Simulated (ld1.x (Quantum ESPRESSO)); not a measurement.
# Calcium: generating and testing a PAW potential

Aim: build the potential from the settings below, then test how well it stands in for the atom: other configurations, scattering, ghost states and the plane-wave cutoff that it needs.

The numbers are computed with ld1.x (Quantum ESPRESSO) 7.5 (PBE, scalar-relativistic, spin-unpolarised reference atom).

### Step 1. Settings

The settings as typed:

- element: calcium (Ca, Z = 20)
- type: PAW
- frozen core: [Ne]
- valence charge: 10
- reference configuration: 3s2 3p6 3d0 4s2 4p0
- partial waves: 3s (bound): rcut 1.55, rcutus 1.70 bohr; 4s (bound): rcut 1.55, rcutus 1.70 bohr; 3p (bound): rcut 2.45, rcutus 2.60 bohr; 4p (bound, empty): rcut 2.45, rcutus 2.60 bohr; 3d (bound, empty): rcut 1.25, rcutus 1.55 bohr; 3d channel at 1.75 Ry: rcut 1.25, rcutus 1.55 bohr
- local potential: all-electron potential smoothed inside 1.45 bohr (lloc = -1)
- core correction: not asked for
- augmentation charge: PSQ, inside the norm-conserving radii

The nodes and maxima of the atom's own shells, from an earlier all-electron run, set the scale for the radii.

All-electron outer shells of the reference configuration (PBE, scalar-relativistic, ld1.x):

```tsv
shell	level (eV)	outermost node (bohr)	outermost maximum (bohr)
2s	-414.37	0.10	0.30
2p	-334.74	–	0.25
3s	-47.09	0.45	0.99
3p	-28.01	0.42	1.04
4s	-3.77	1.43	3.42
3d	-1.95	–	1.27
4p	-1.40	1.63	4.39
```

### Step 2. Generation

Input file Ca.in:

```
 &input
   title='Ca', zed=20., rel=1, dft='PBE', iswitch=3,
   config='[Ar] 3d0 4s2 4p0',
   nld=3, rlderiv=2.85, eminld=-5.0, emaxld=5.0, deld=0.02
 /
 &inputp
   pseudotype=3, lpaw=.true., tm=.true., lloc=-1, rcloc=1.45,
   nlcc=.false.,
   which_augfun='PSQ', rmatch_augfun_nc=.true.,
   file_pseudopw='Ca.UPF', file_wfcaegen='ae.wfc', file_wfcncgen='nc.wfc', file_beta='beta', file_chi='chi', file_wfcusgen='us.wfc'
 /
6
3S  1  0   2.00   0.00  1.55  1.70  0.0
4S  2  0   2.00   0.00  1.55  1.70  0.0
3P  2  1   6.00   0.00  2.45  2.60  0.0
4P  3  1   0.00   0.00  2.45  2.60  0.0
3D  3  2   0.00   0.00  1.25  1.55  0.0
3D  3  2   0.00   1.75  1.25  1.55  0.0
 &test
   configts(1)='3s2 3p6 3d0 4s2 4p0'
 /
```

Run with:

```
$ ld1.x < Ca.in > Ca.out
```

Output in Ca.out (without the banner and most projector matrices):

```text
     Program LD1 v.7.5
     --------------------------- All-electron run ----------------------------

     Ca
     scalar relativistic calculation

     atomic number is 20.00
     dft =PBE   lsd =0 sic =0 latt =0  beta=0.20 tr2=1.0E-14
     Exchange-correlation= PBE
                           (   1   4   3   4   0   0   0)
     mesh =1169 r(mesh) =  99.90979 a.u. xmin = -7.00 dx = 0.01250
     1 Ry =  13.60569312 eV, c = 137.03599908

     n l     nl                  e(Ry)          e(Ha)          e(eV)
     1 0     1S 1( 2.00)      -290.2763      -145.1381     -3949.4098
     2 0     2S 1( 2.00)       -30.4557       -15.2279      -414.3711
     2 1     2P 1( 6.00)       -24.6029       -12.3014      -334.7390
     3 0     3S 1( 2.00)        -3.4612        -1.7306       -47.0917
     3 1     3P 1( 6.00)        -2.0586        -1.0293       -28.0081
     3 2     3D 1( 0.00)        -0.1431        -0.0715        -1.9466
     4 0     4S 1( 2.00)        -0.2768        -0.1384        -3.7662
     4 1     4P 1( 0.00)        -0.1031        -0.0515        -1.4026

     final scf error:  2.0E-15 reached in  24 iterations

     Etot =   -1360.652303 Ry,    -680.326152 Ha,  -18512.617685 eV

     Ekin =    1369.896479 Ry,     684.948239 Ha,   18638.391102 eV
     Encl =   -3231.492647 Ry,   -1615.746324 Ha,  -43966.697285 eV
     Eh   =     572.906199 Ry,     286.453100 Ha,    7794.785934 eV
     Exc  =     -71.962334 Ry,     -35.981167 Ha,    -979.097437 eV

     normalization and overlap integrals

     s(1S/1S) =  1.000000  <r> =   0.0768  <r2> =    0.0079  r(max) =   0.0500
     s(2S/2S) =  1.000000  <r> =   0.3643  <r2> =    0.1572  r(max) =   0.2987
     s(2P/2P) =  1.000000  <r> =   0.3278  <r2> =    0.1330  r(max) =   0.2477
     s(3S/3S) =  1.000000  <r> =   1.1560  <r2> =    1.5427  r(max) =   0.9918
     s(3P/3P) =  1.000000  <r> =   1.2711  <r2> =    1.9075  r(max) =   1.0427
     s(3D/3D) =  1.000000  <r> =   2.3741  <r2> =    7.9611  r(max) =   1.2735
     s(4S/4S) =  1.000000  <r> =   4.0202  <r2> =   18.5504  r(max) =   3.4187
     s(4P/4P) =  1.000000  <r> =   5.4077  <r2> =   34.0718  r(max) =   4.3897

     ------------------------ End of All-electron run ------------------------

     --------------------- Generating PAW atomic setup --------------------

      Generating local potential from pseudized AE potential:
      Matching radius rcloc =   1.4500

      Local pseudo, rcloc= 1.461 Estimated cut-off energy=    11.51 Ry

      Computing core charge for PAW:

       r > 0.61 : true rho core
       r < 0.61 : rho core = a sin(br)/r    a=  14.85  b=   4.40

      Integrated core pseudo-charge :   2.67
      Wfc-us  3S rcutus= 1.698  Estimated cut-off energy=    18.21 Ry
      Wfc-us  4S rcutus= 1.698  Estimated cut-off energy=    35.59 Ry
      Wfc-us  3P rcutus= 2.597  Estimated cut-off energy=    12.90 Ry
      Wfc-us  4P rcutus= 2.597  Estimated cut-off energy=    24.51 Ry
      Wfc-us  3D rcutus= 1.536  Estimated cut-off energy=    47.42 Ry
      Wfc-us  3D rcutus= 1.536  Estimated cut-off energy=    57.59 Ry

     Required augmentation: PSQ   radius:    2.600000

     Q pseudized with Bessel functions
     Expected ecutrho=     298.3710 due to l1=  2   l2=  2

     Estimated PAW energy = -133.381265 Ryd

     The PAW screened D coefficients
     5.59703     1.86730     0.00000     0.00000     0.00000     0.00000
     1.86730     0.58808     0.00000     0.00000     0.00000     0.00000
     0.00000     0.00000    -1.32639     0.53780     0.00000     0.00000
     0.00000     0.00000     0.53780     0.35336     0.00000     0.00000
     0.00000     0.00000     0.00000     0.00000    -0.39341    -0.34910
     0.00000     0.00000     0.00000     0.00000    -0.34910    -0.27023

     The PAW descreened D coefficients (US)
     1.35798     0.12124     0.00000     0.00000     0.00000     0.00000
     0.12124    -0.04584     0.00000     0.00000     0.00000     0.00000
     0.00000     0.00000     4.75442    -0.46007     0.00000     0.00000
     0.00000     0.00000    -0.46007    -2.03459     0.00000     0.00000
     0.00000     0.00000     0.00000     0.00000     0.93609     0.65948
     0.00000     0.00000     0.00000     0.00000     0.65948     0.95943

     ------------------- End of pseudopotential generation -------------------

     [... the all-electron block is printed once more ...]


     Computing logarithmic derivative in   2.85205
     Computing logarithmic derivative in   2.85205
     Computing the partial wave expansion
     R is outside the sphere for l=    0 j= 0.00
     R is outside the sphere for l=    0 j= 0.00
     R is outside the sphere for l=    1 j= 0.00
     R is outside the sphere for l=    1 j= 0.00
     R is outside the sphere for l=    2 j= 0.00
     R is outside the sphere for l=    2 j= 0.00

     ---------------------- Testing the pseudopotential ----------------------

     Ca
     scalar relativistic calculation

     atomic number is 20.00   valence charge is 10.00
     dft = SLA  PW   PBX  PBC   lsd =0 sic =0 latt =0  beta=0.20 tr2=1.0E-14
     mesh =1169 r(mesh) =  99.90979 xmin = -7.00 dx = 0.01250

     n l     nl             e AE (Ry)        e PS (Ry)    De AE-PS (Ry)
     1 0     3S   1( 2.00)       -3.46117       -3.46114       -0.00004
     2 1     3P   1( 6.00)       -2.05856       -2.05853       -0.00003
     3 2     3D   1( 0.00)       -0.14307       -0.14305       -0.00002
     2 0     4S   1( 2.00)       -0.27681       -0.27681       -0.00001
     3 1     4P   1( 0.00)       -0.10309       -0.10309       -0.00000

     eps = 7.6E-15  iter =  5

     Etot =   -1360.652303 Ry,    -680.326152 Ha,  -18512.617685 eV
     Etotps =  -133.381265 Ry,     -66.690633 Ha,   -1814.744561 eV

     Ekin =      89.327162 Ry,      44.663581 Ha,    1215.357954 eV
     Encl =    -207.531026 Ry,    -103.765513 Ha,   -2823.603457 eV
     Ehrt =      56.785097 Ry,      28.392549 Ha,     772.600608 eV
     Ecxc =     -71.962498 Ry,     -35.981249 Ha,    -979.099666 eV

     ---------------------- End of pseudopotential test ----------------------
```

It took 2.4 s on 1 thread of AMD EPYC 9R45, shared host. (Generation and the later configuration tests together.)

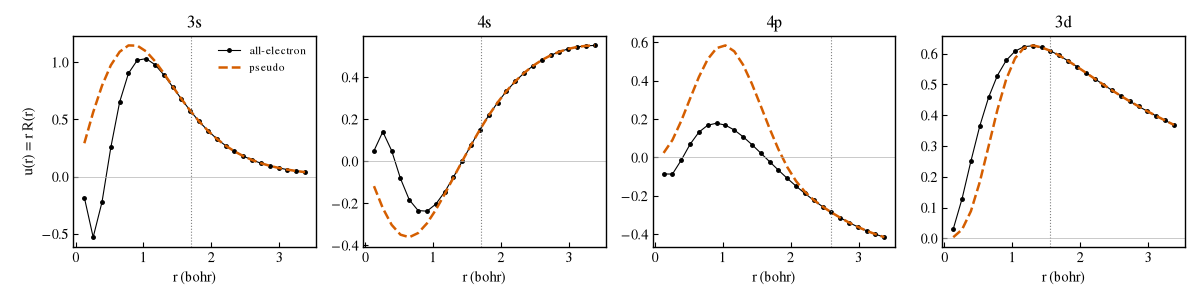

All-electron and pseudo partial waves (3s, 4s, 4p, 3d), with the matching radii dotted. The curves join 26 sampled radii, too few to resolve the innermost nodes.

### Step 3. Testing the new file in other configurations

Input file Ca.test.in:

```
 &input
   title='Ca', zed=20., rel=1, dft='PBE', iswitch=2,
   config='[Ar] 3d0 4s2 4p0'
 /
 &test
   file_pseudo='Ca.UPF', nconf=8,
   configts(1)='3s2 3p6 3d0 4s2 4p0',
   configts(2)='3s2 3p6 3d0 4s1 4p0',
   configts(3)='3s2 3p6 3d0 4s0 4p0',
   configts(4)='3s2 3p6 3d0 4s1.5 4p0',
   configts(5)='3s2 3p6 3d0 4s1 4p1',
   configts(6)='3s2 3p5 3d0 4s2 4p0',
   configts(7)='3s2 3p6 3d0 4s0 4p1',
   configts(8)='3s1 3p6 3d0 4s2 4p0'
 /
```

Run with:

```
$ ld1.x < Ca.test.in > Ca.test.out
```

Ca.test.out, the pseudopotential blocks:

```text
     ---------------------- Testing the pseudopotential ----------------------

     Ca
     scalar relativistic calculation

     atomic number is 20.00   valence charge is 10.00
     dft =SLA  PW   PBX  PBC   lsd =0 sic =0 latt =0  beta=0.20 tr2=1.0E-14
     mesh =1169 r(mesh) =  99.90979 xmin = -7.00 dx = 0.01250

     n l     nl             e AE (Ry)        e PS (Ry)    De AE-PS (Ry)
     1 0     3S   1( 2.00)       -3.46117       -3.46114       -0.00004
     2 1     3P   1( 6.00)       -2.05856       -2.05853       -0.00003
     3 2     3D   1( 0.00)       -0.14307       -0.14305       -0.00002
     2 0     4S   1( 2.00)       -0.27681       -0.27681       -0.00001
     3 1     4P   1( 0.00)       -0.10309       -0.10309       -0.00000

     eps = 7.6E-15  iter =  5

     Etot =   -1360.652303 Ry,    -680.326152 Ha,  -18512.617684 eV
     Etotps =  -133.381265 Ry,     -66.690633 Ha,   -1814.744561 eV

     Ekin =      89.327162 Ry,      44.663581 Ha,    1215.357954 eV
     Encl =    -207.531026 Ry,    -103.765513 Ha,   -2823.603457 eV
     Ehrt =      56.785097 Ry,      28.392549 Ha,     772.600608 eV
     Ecxc =     -71.962498 Ry,     -35.981249 Ha,    -979.099666 eV

     ---------------------- End of pseudopotential test ----------------------

     ---------------------- Testing the pseudopotential ----------------------

     Ca
     scalar relativistic calculation

     atomic number is 20.00   valence charge is 10.00
     dft =SLA  PW   PBX  PBC   lsd =0 sic =0 latt =0  beta=0.20 tr2=1.0E-14
     mesh =1169 r(mesh) =  99.90979 xmin = -7.00 dx = 0.01250

     n l     nl             e AE (Ry)        e PS (Ry)    De AE-PS (Ry)
     1 0     3S   1( 2.00)       -3.96840       -3.98368        0.01528  !
     2 1     3P   1( 6.00)       -2.56374       -2.57645        0.01271  !
     3 2     3D   1( 0.00)       -0.61281       -0.62056        0.00775  !
     2 0     4S   1( 1.00)       -0.65894       -0.65963        0.00069
     3 1     4P   1( 0.00)       -0.43600       -0.43887        0.00288

     eps = 3.7E-15  iter = 12

     Etot =   -1360.188587 Ry,    -680.094293 Ha,  -18506.308499 eV
     Etotps =  -132.917310 Ry,     -66.458655 Ha,   -1808.432133 eV
     dEtot_ae =       0.463717 Ry
     dEtot_ps =       0.463955 Ry,   Delta E=      -0.000238 Ry

     Ekin =      88.153221 Ry,      44.076610 Ha,    1199.385672 eV
     Encl =    -201.429412 Ry,    -100.714706 Ha,   -2740.586771 eV
     Ehrt =      51.965064 Ry,      25.982532 Ha,     707.020713 eV
     Ecxc =     -71.606183 Ry,     -35.803091 Ha,    -974.251748 eV

     ---------------------- End of pseudopotential test ----------------------

     ---------------------- Testing the pseudopotential ----------------------

     Ca
     scalar relativistic calculation

     atomic number is 20.00   valence charge is 10.00
     dft =SLA  PW   PBX  PBC   lsd =0 sic =0 latt =0  beta=0.20 tr2=1.0E-14
     mesh =1169 r(mesh) =  99.90979 xmin = -7.00 dx = 0.01250

     n l     nl             e AE (Ry)        e PS (Ry)    De AE-PS (Ry)
     1 0     3S   1( 2.00)       -4.57425       -4.62600        0.05175  !
     2 1     3P   1( 6.00)       -3.16483       -3.20789        0.04306  !
     3 2     3D   1( 0.00)       -1.17112       -1.20281        0.03169  !
     2 0     4S   1( 0.00)       -1.06864       -1.07493        0.00629  !
     3 1     4P   1( 0.00)       -0.78384       -0.80926        0.02542  !

     eps = 4.3E-15  iter = 20

     Etot =   -1359.319767 Ry,    -679.659883 Ha,  -18494.487605 eV
     Etotps =  -132.045834 Ry,     -66.022917 Ha,   -1796.575100 eV
     dEtot_ae =       1.332536 Ry
     dEtot_ps =       1.335431 Ry,   Delta E=      -0.002895 Ry

     Ekin =      85.646092 Ry,      42.823046 Ha,    1165.274445 eV
     Encl =    -193.099518 Ry,     -96.549759 Ha,   -2627.252780 eV
     Ehrt =      46.584967 Ry,      23.292484 Ha,     633.820768 eV
     Ecxc =     -71.177376 Ry,     -35.588688 Ha,    -968.417533 eV

     ---------------------- End of pseudopotential test ----------------------

     ---------------------- Testing the pseudopotential ----------------------

     Ca
     scalar relativistic calculation

     atomic number is 20.00   valence charge is 10.00
     dft =SLA  PW   PBX  PBC   lsd =0 sic =0 latt =0  beta=0.20 tr2=1.0E-14
     mesh =1169 r(mesh) =  99.90979 xmin = -7.00 dx = 0.01250

     n l     nl             e AE (Ry)        e PS (Ry)    De AE-PS (Ry)
     1 0     3S   1( 2.00)       -3.70124       -3.70700        0.00576  !
     2 1     3P   1( 6.00)       -2.29785       -2.30263        0.00479
     3 2     3D   1( 0.00)       -0.36541       -0.36804        0.00263
     2 0     4S   1( 1.50)       -0.46168       -0.46183        0.00015
     3 1     4P   1( 0.00)       -0.26285       -0.26344        0.00060

     eps = 7.7E-15  iter = 15

     Etot =   -1360.468290 Ry,    -680.234145 Ha,  -18510.114061 eV
     Etotps =  -133.197219 Ry,     -66.598610 Ha,   -1812.240493 eV
     dEtot_ae =       0.184013 Ry
     dEtot_ps =       0.184046 Ry,   Delta E=      -0.000033 Ry

     Ekin =      88.873007 Ry,      44.436504 Ha,    1209.178862 eV
     Encl =    -204.734402 Ry,    -102.367201 Ha,   -2785.553440 eV
     Ehrt =      54.458411 Ry,      27.229205 Ha,     740.944425 eV
     Ecxc =     -71.794236 Ry,     -35.897118 Ha,    -976.810341 eV

     ---------------------- End of pseudopotential test ----------------------

     ---------------------- Testing the pseudopotential ----------------------

     Ca
     scalar relativistic calculation

     atomic number is 20.00   valence charge is 10.00
     dft =SLA  PW   PBX  PBC   lsd =0 sic =0 latt =0  beta=0.20 tr2=1.0E-14
     mesh =1169 r(mesh) =  99.90979 xmin = -7.00 dx = 0.01250

     n l     nl             e AE (Ry)        e PS (Ry)    De AE-PS (Ry)
     1 0     3S   1( 2.00)       -3.56132       -3.54938       -0.01194  !
     2 1     3P   1( 6.00)       -2.15731       -2.14659       -0.01073  !
     3 2     3D   1( 0.00)       -0.22273       -0.21656       -0.00616  !
     2 0     4S   1( 1.00)       -0.32482       -0.32368       -0.00113
     3 1     4P   1( 1.00)       -0.14269       -0.14227       -0.00042

     eps = 9.3E-15  iter = 25

     Etot =   -1360.474315 Ry,    -680.237158 Ha,  -18510.196032 eV
     Etotps =  -133.203490 Ry,     -66.601745 Ha,   -1812.325814 eV
     dEtot_ae =       0.177988 Ry
     dEtot_ps =       0.177775 Ry,   Delta E=       0.000213 Ry

     Ekin =      89.538439 Ry,      44.769220 Ha,    1218.232525 eV
     Encl =    -206.797287 Ry,    -103.398643 Ha,   -2813.620425 eV
     Ehrt =      55.972388 Ry,      27.986194 Ha,     761.543138 eV
     Ecxc =     -71.917031 Ry,     -35.958515 Ha,    -978.481052 eV

     ---------------------- End of pseudopotential test ----------------------
```

3 tests gave no usable energy difference (3s2 3p5 3d0 4s2 4p0; 3s2 3p6 3d0 4s0 4p1; 3s1 3p6 3d0 4s2 4p0); the test run stopped with "negative rho".

Energies count from the reference configuration 3s2 3p6 3d0 4s2 4p0; the error is all-electron less pseudo.

```tsv
valence configuration	charge	ΔE all-electron (eV)	error AE − PS (meV)
3s2 3p6 3d0 4s1 4p0	+1	6.309	-3.2
3s2 3p6 3d0 4s0 4p0	+2	18.130	-39
3s2 3p6 3d0 4s1.5 4p0	+0.5	2.504	-0.4
3s2 3p6 3d0 4s1 4p1	0	2.422	+2.9
```

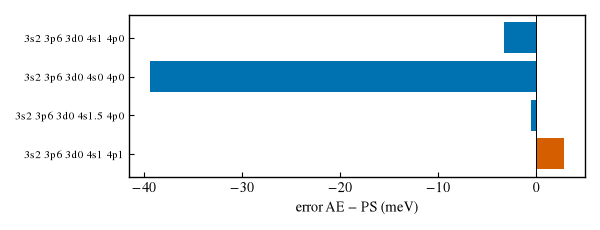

Error of the potential in each test configuration.

### Step 4. Does it scatter like the atom?

Taken from the files of the generation run. The phase is arctan(r·u′/u) with u = r·R, unwrapped, with energies in Ry. A pole is an energy at which the radial function vanishes at the test radius. The pseudo phase is shifted by a multiple of π to meet the all-electron one at the reference energy. Levels narrower than the energy grid can be missing from the poles. Left out: s, p, where the overlap operator is not positive , so their phases aren't trusted. The last column is the largest difference on the grid between −1 and +1 Ry.

| channel | radius (bohr) | reference (Ry) | poles AE | poles PS | window around the reference with phases within 0.05 rad (Ry) | largest difference near zero (rad) |
| --- | --- | --- | --- | --- | --- | --- |
| d | 2.85 | -0.14 | 0.22, 4.20 | 0.22, 4.22 | the whole range | 0.000 |

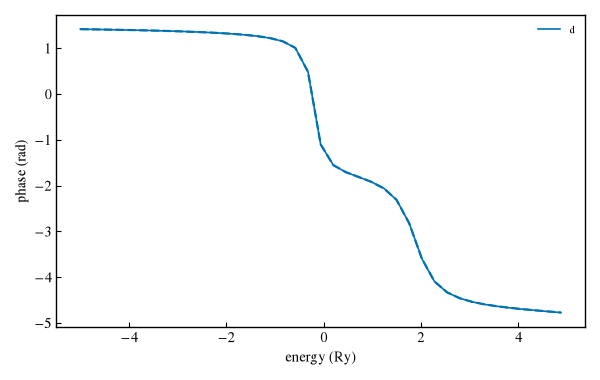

Phases by channel: all-electron solid, pseudo dashed.

### Step 5. Cutoff and ghost test in a Bessel basis

A separate test, outside the generator: the pseudo-atom's Hamiltonian at the reference potential is diagonalised in spherical Bessel functions j_l(qr) that vanish at 20 bohr, with q² up to the cutoff.

No cutoffs are read. The overlap operator is not positive in s, p (lowest eigenvalue -2.458), so the test is not defined there. The ghost test is not conclusive.

### Step 6. Outcome

| quantity | value |
| --- | --- |
| cutoffs | not determined |
| bound ghosts | not determined |
| largest test error (AE − PS) | -39 meV, for 3s2 3p6 3d0 4s0 4p0 (3 tests unsolved) |
| largest phase difference near zero energy, channels read | 0.000 rad |
| lowest eigenvalue of the overlap (Bessel basis) | -2.458 (p) |
| density cutoff estimated by the generator | 298 Ry |

**Reading.** The overlap operator is not positive definite in s, p, so a plane-wave run would break down once the basis is large enough. The worst unpolarised test, 3s2 3p6 3d0 4s0 4p0, is off by 39 meV on 18.1 eV; by total energies transferability rates as fair where solved. The test run broke off, so later configurations gave nothing; the verdict rests on few tests. No cutoffs are read. Ghosts could not be judged. Near zero energy the phases of the channels with partial waves that could be evaluated agree within 0.001 rad. These are tests on the free atom; a crystal test is still owed.
